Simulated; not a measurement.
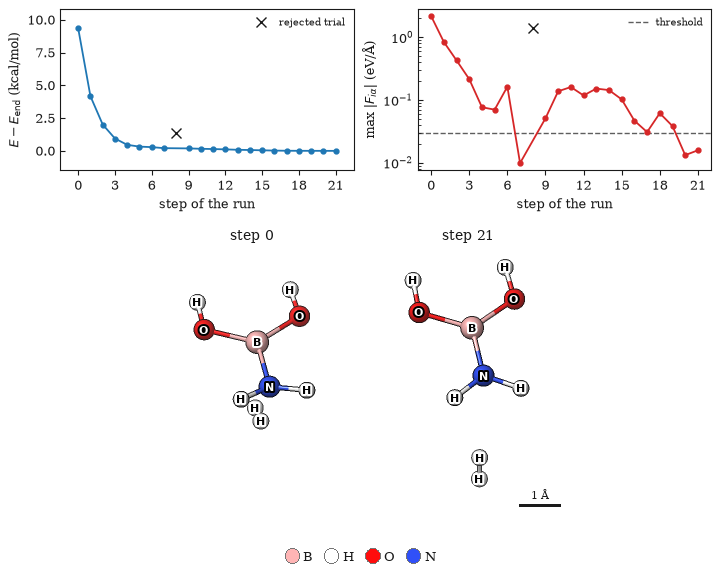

First and last geometry of a relaxation of BNH6O2, with the history of the run. Style: ball-and-stick. Shown from a free direction.

The run was meant to prepare an end point of a later path (reaction) calculation, from a guessed geometry; whether the relaxed structure still is that end point isn't judged here.

Method: RHF/6-31G*. Settings: no spin polarisation; force threshold 0.03 eV/Å; at most 50 steps.

**Did the run converge, and what did it change?**

It converged. The atom that moves furthest after the best rigid fit is an H atom (1.79 Å). Largest moves by element: H 1.79 Å, O 0.48 Å, B 0.38 Å, N 0.29 Å. Among the contacts that change: B–N 1.479 → 1.406 Å, H–H 0.701 → 0.730 Å, B–O 1.364 → 1.372 Å. Bond angles that change, for instance: B–N–H 119.1° → 122.3°. Over 20 accepted moves (21 points after the start) the energy falls by 9.35 kcal/mol. Largest force component: 2.2 eV/Å at the start, 0.016 eV/Å at the end. The line search rejected the trial step at point 8 of the run, counted from 0. The forces were under the threshold at step 7 (counted from 0), but the run went on from there. The run took 32 s on 1 thread of Intel(R) Xeon(R) Platinum 8375C CPU @ 2.90GHz (Ice Lake), with other jobs on the host, peak memory 0.14 GiB.

Limits of the set-up: the start holds two separate molecules, 2.3 Å apart at their closest, whose relative position is a soft coordinate and is computed without a dispersion correction; Hartree-Fock leaves out electron correlation.
